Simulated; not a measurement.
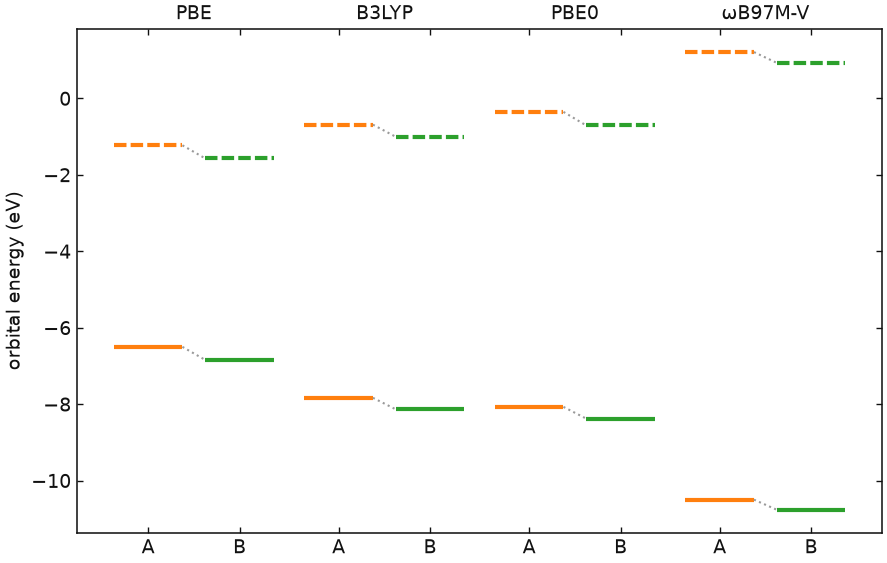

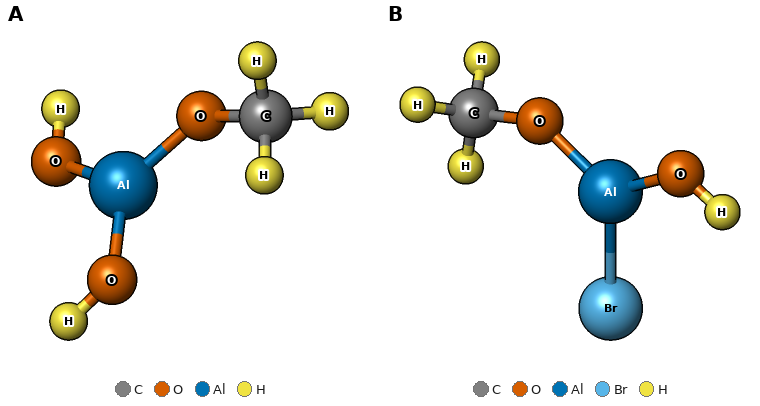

One change: A, CH₅AlO₃ (SMILES C[O][Al]([OH])[OH]), becomes B, CH₄AlBrO₂ (SMILES C[O][Al]([OH])[Br]). OH on Al is replaced by Br. HOMO (solid) and LUMO (dashed) computed in def2-TZVPP at PBE0-D4/def2-TZVP geometries, both minima by their frequencies, gas phase. Empty levels above zero depend strongly on the basis.

What does the change do to HOMO and LUMO?

PBE: the HOMO falls by 0.34 eV, the LUMO falls by 0.34 eV, and the separation goes from 5.27 to 5.27 eV. B3LYP: the HOMO falls by 0.30 eV, the LUMO falls by 0.32 eV, and the separation goes from 7.15 to 7.13 eV. PBE0: the HOMO falls by 0.31 eV, the LUMO falls by 0.36 eV, and the separation goes from 7.72 to 7.67 eV. ωB97M-V: the HOMO falls by 0.26 eV, the LUMO falls by 0.28 eV, and the separation goes from 11.71 to 11.69 eV.

Do the functionals agree on the effect?

They agree on the direction for both levels; the HOMO shift lies between −0.34 and −0.26 eV and the LUMO shift between −0.36 and −0.28 eV, while the separations themselves differ by up to 6.4 eV between functionals.

Caveats: one conformer of each flexible molecule.
